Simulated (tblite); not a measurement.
**IPEA1-xTB run of C2H5GeSi (SMILES [SiH2]C#[C][GeH3])**

Aim: the energy change on altering one bond length of C2H5GeSi at IPEA1-xTB, from 2 runs. 

The results are computed with tblite 0.8.0.

## (1) The structure to begin with

The species is C2H5GeSi (9 atoms), meant as a doublet with charge 0. As SMILES, `[SiH2]C#[C][GeH3]`. Geometry: relaxed at PBE0-D4/def2-TZVP.

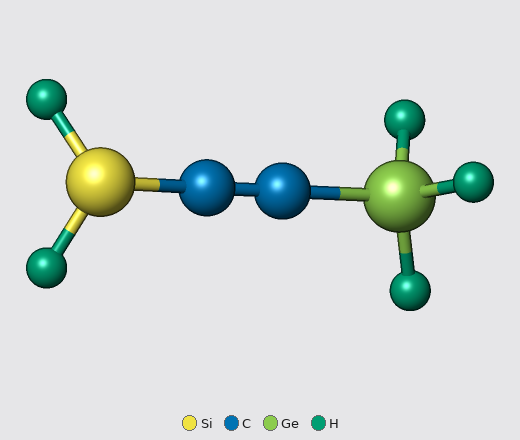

The structure, seen from a chosen angle (silicon yellow, carbon blue, germanium green, hydrogen teal).

## (2) Energy and gradient at IPEA1-xTB

Contents of script.py:

```python
# IPEA1-xTB energy and gradient with ASE
import json
import numpy as np
from ase import Atoms
from ase.units import Bohr
from tblite.ase import TBLite
from ase.units import Hartree
from ase.units import Debye

mol = Atoms(["Si", "C", "C", "Ge", "H", "H", "H", "H", "H"], positions=Bohr * np.array([
    [0.155147, 4.415345, -2.751252],
    [0.061227, 1.525009, -0.955257],
    [0.205035, -0.446920, 0.223933],
    [0.381914, -3.521505, 2.073219],
    [-1.388004, 4.236388, -5.085442],
    [-0.532714, 6.634073, -1.180512],
    [3.078931, -4.562933, 1.879522],
    [-1.505356, -5.396113, 0.926911],
    [-0.288750, -2.970838, 4.836754],
]))
start = mol.get_positions()

mol.calc = TBLite(
    method="IPEA1-xTB",
    multiplicity=2,
    accuracy=0.1,
    spin_polarization=1.0,
    verbosity=0,
)
print(f"Potential energy: {mol.get_potential_energy() / Hartree:.6f} Eh")
print(f"Dipole: {np.linalg.norm(mol.get_dipole_moment()) / Debye:.4f} D")
for a, q in zip(mol, mol.get_charges()):
    print(f"{a.symbol}{a.index + 1} {q:+.4f}")
print("Forces (eV/angstrom):")
for a, F in zip(mol, mol.get_forces()):
    print(f"{a.symbol:<2} {F[0]:11.6f} {F[1]:11.6f} {F[2]:11.6f}")
json.dump(dict(energy=mol.get_potential_energy(), forces=mol.get_forces().tolist(), dipole=mol.get_dipole_moment().tolist(), charges=mol.get_charges().tolist(),
               symbols=mol.get_chemical_symbols(), start=start.tolist(), final=mol.positions.tolist()), open("results.json", "w"))
```

On the command line:

```bash
$ python script.py
```

What it wrote:

```text
Potential energy: -11.593578 Eh
Dipole: 1.1273 D
Si1 +0.1637
C2 -0.0034
C3 +0.0486
Ge4 -0.3663
H5 -0.0316
H6 -0.0316
H7 +0.0724
H8 +0.0741
H9 +0.0742
Forces (eV/angstrom):
Si   -0.458802    1.426070   -0.774067
C    -0.301931    2.026618   -1.179223
C     0.065090   -2.358556    1.439509
Ge    0.074699   -0.818286    0.491394
H     0.504710    0.053010    1.104331
H     0.122924   -1.023614   -0.647930
H    -1.080637    0.305479    0.145447
H     0.790294    0.698793    0.522956
H     0.283654   -0.309515   -1.102416
```

Run time: 0.43 s. Hardware: 1 thread of Intel Xeon at 2.70GHz, shared host.

## (3) The distorted shape, same level

Contents of start.xyz:

```xyz
9

Si     0.054021     2.824588    -1.749473
C      0.004321     1.295088    -0.799073
C      0.080421     0.251588    -0.175073
Ge     0.202100    -1.863500     1.097100
H     -0.762579     2.729888    -2.984673
H     -0.309979     3.998688    -0.918273
H      1.629300    -2.414600     0.994600
H     -0.796600    -2.855500     0.490500
H     -0.152800    -1.572100     2.559500
```

Contents of calc.py:

```python
"""IPEA1-xTB energy and gradient"""
import json
import numpy as np
from tblite.interface import Calculator
from tblite.interface import symbols_to_numbers

symbols = list(map(str, np.loadtxt("start.xyz", skiprows=2, usecols=0, dtype=str, ndmin=1)))
numbers = np.array(symbols_to_numbers(symbols))
positions = np.loadtxt("start.xyz", skiprows=2, usecols=(1, 2, 3), ndmin=2) / 0.529177210903

calculator = Calculator("IPEA1-xTB", numbers, positions, charge=0, uhf=1)
calculator.set("verbosity", 0)
calculator.set("accuracy", 0.1)
calculator.add("spin-polarization", 1.0)
sp = calculator.singlepoint()

print(f"E(total): {sp.get('energy') * 27.211386:.8f} eV")
eps = np.atleast_2d(sp.get("orbital-energies")) * 27.211386
occ = np.atleast_2d(sp.get("orbital-occupations"))
filled = occ.sum(axis=0) if eps.shape[0] == 1 else occ[0]
homo = np.nonzero(filled > 0.5)[0].max()
print("  MO   occupation   energy/eV")
for i in range(max(0, homo - 4), min(eps.shape[1], homo + 5)):
    print(f"{i + 1:4d} {filled[i]:10.4f} {eps[0, i]:12.4f}")
mu = sp.get("dipole") * 2.541746
print(f"dipole: {np.linalg.norm(mu):.4f} D, components " + " ".join(f"{c:.4f}" for c in mu))
q = sp.get("charges")
g = sp.get("gradient")
print("atom     charge      dE/dx        dE/dy        dE/dz   (Eh/bohr)")
for i, s in enumerate(symbols):
    print(f"{s:<2}{i + 1:<3} {q[i]:9.4f} {g[i, 0]:12.7f} {g[i, 1]:12.7f} {g[i, 2]:12.7f}")
print(f"gradient norm {np.linalg.norm(g):.6f} Eh/bohr")
out = {k: np.asarray(sp.get(k)).tolist() for k in ("energy", "gradient", "charges", "dipole", "orbital-energies", "orbital-occupations")}
out.update(symbols=symbols, positions=(positions * 0.529177210903).tolist())
json.dump(out, open("results.json", "w"))
```

On the command line:

```bash
$ python calc.py
```

What it wrote:

```text
E(total): -313.46197795 eV
  MO   occupation   energy/eV
   7     1.0000     -13.9403
   8     1.0000     -13.7325
   9     1.0000     -13.5479
  10     1.0000     -13.3022
  11     1.0000      -9.5528
  12     0.0000      -8.3763
  13     0.0000      -7.5122
  14     0.0000      -7.1836
  15     0.0000      -5.9714
dipole: 0.5612 D, components 0.2200 -0.4608 0.2330
atom     charge      dE/dx        dE/dy        dE/dz   (Eh/bohr)
Si1      0.1546    0.0098929   -0.0246419    0.0129186
C 2     -0.0248    0.0007682   -0.0192985    0.0116932
C 3      0.0124   -0.0004507    0.1027383   -0.0630067
Ge4     -0.2955    0.0005594   -0.0465276    0.0284191
H 5     -0.0384   -0.0100323   -0.0014258   -0.0218810
H 6     -0.0384   -0.0023775    0.0201060    0.0131713
H 7      0.0755    0.0210870   -0.0114047    0.0005158
H 8      0.0774   -0.0145670   -0.0194714   -0.0064357
H 9      0.0772   -0.0048800   -0.0000745    0.0246054
gradient norm 0.147924 Eh/bohr
```

It took 0.33 s on 1 thread of Intel Xeon at 2.70GHz, shared host.

## (4) Outcome

At IPEA1-xTB:

| quantity | value |
| --- | --- |
| first shape: total energy | -11.59358 Eh |
| first shape: dipole moment | 1.13 D |
| first shape: largest force on an atom | 2.764 eV/Å |
| distorted shape: total energy | -11.51952 Eh |
| distorted shape: dipole moment | 0.56 D |
| distorted shape: HOMO energy (α spin) | -9.55 eV |
| distorted shape: LUMO energy (α spin) | -8.38 eV |
| distorted shape: largest force on an atom | 6.197 eV/Å |
| energy change with the C3–Ge4 bond stretched from 1.901 to 2.471 Å | 2.015 eV |

**Reading.** With the C3–Ge4 bond stretched from 1.901 to 2.471 Å the energy rises by 2.02 eV (194 kJ/mol). The first shape isn't relaxed at this level, so the change isn't measured from a minimum. The largest force (first shape) is 2.76 eV/Å: the shape isn't a stationary point for this species at this level. Mulliken charges (first shape) run from -0.37 on Ge4 to +0.16 on Si1.
